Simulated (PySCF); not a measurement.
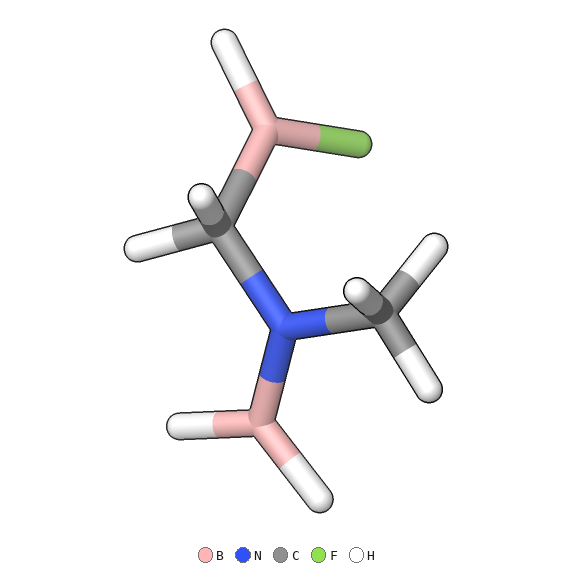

The picture shows a molecular structure as a stick model. Every bond is drawn as one stick, whatever its order.

The computed structure is the end point of a GFN2-xTB optimisation. No frequency run is at hand to confirm it as a minimum.

> What is the molecular formula?

C2H8B2FN, 14 atoms: 2 carbon, 8 hydrogen, 2 boron, 1 fluorine and 1 nitrogen.

> Name functional groups in it.

Among them: B–H bond.

> Count the bonded pairs by element.

5 C–H, 3 B–H, 2 C–N, 1 B–N, 1 C–B, 1 B–F.

> Describe its rings.

It has no ring.

More results for the same structure follow; atom numbers are the same in all pictures, views and colours differ.

## Geometry

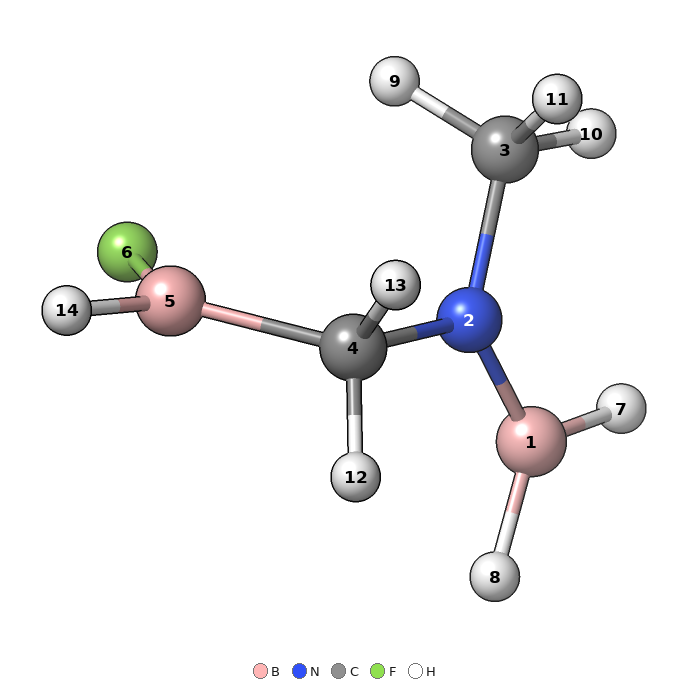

Atoms carry their numbers in the input. No frequency run is at hand to confirm it as a minimum.

> Describe the coordination of atom 1.

B1 has 3 neighbours (N2 at 1.38, H7 at 1.17, H8 at 1.17 Å); the arrangement is trigonal planar.

> Describe the coordination of atom 5.

B5 has 3 neighbours (C4 at 1.59, F6 at 1.31, H14 at 1.18 Å); the arrangement is trigonal planar.

> Describe the coordination of atom 4.

C4 has 4 neighbours (N2 at 1.46, B5 at 1.59, H12 at 1.10, H13 at 1.10 Å); the arrangement is tetrahedral.

> How are the neighbours of atom 2 arranged?

N2 has 3 neighbours (B1 at 1.38, C3 at 1.44, C4 at 1.46 Å); the arrangement is trigonal planar.

> What is the dihedral angle N2–C4–B5–F6?

5° in size, that is syn (eclipsed).

## Spin–spin coupling

No frequency run is at hand to confirm it as a minimum. Properties computed with B3LYP/pcJ-1 indirect spin-spin coupling, non-relativistic, gas phase (PySCF 2.14.0). Isotopes: 11B, 13C, 19F, 1H, 15N.

Give the spin–spin coupling constants of these pairs, with the number of bonds between them: N2/C3, B5/H12, B1/H10, B1/H13, F6/H12.

```
   pair  bonds apart  J (Hz)
 N2, C3            1   −10.2
B5, H12            2    −4.4
B1, H10            3     3.7
B1, H13            3     3.1
F6, H12            3     8.0
```

Density functionals are unreliable for couplings to fluorine, so those rows may be far off.

## Quadrupole coupling

No frequency run is at hand to confirm it as a minimum. Electric field gradients from the ground-state density, B3LYP/pcJ-1 (PySCF 2.14.0), non-relativistic apart from any core potentials.

Give the largest field-gradient component, the quadrupole coupling constant and the asymmetry for 11B at B1 (Q = 40.59 mb), 14N at N2 (Q = 20.44 mb), 11B at B5 (Q = 40.59 mb).

| atom | V_zz (a.u.) | e²qQ/h (MHz) | η |
| --- | --- | --- | --- |
| B1 | 0.387 | 3.69 | 0.19 |
| N2 | −0.620 | −2.98 | 0.96 |
| B5 | 0.473 | 4.51 | 0.59 |

## Electronic properties

No frequency run is at hand to confirm it as a minimum. Properties computed with B3LYP/pcJ-1, gas phase (PySCF 2.14.0).

> Estimate the HOMO–LUMO gap.

6.13 eV.

> Give the dipole moment at this level.

2.25 D.

> Estimate the HOMO energy (Kohn–Sham orbital).

−7.13 eV.

The geometry is semi-empirical. Around B such bond lengths and angles can be off by a tenth of an ångström or more and by several degrees, and values that hang on the shape move with them.

The B3LYP/pcJ-1 indirect spin-spin coupling run behind this (14 atoms in its input) needed 80 s (wall time) on one thread of Arm Neoverse N1, with a peak memory of 0.95 GiB. The host was shared with other jobs, which can slow a run.
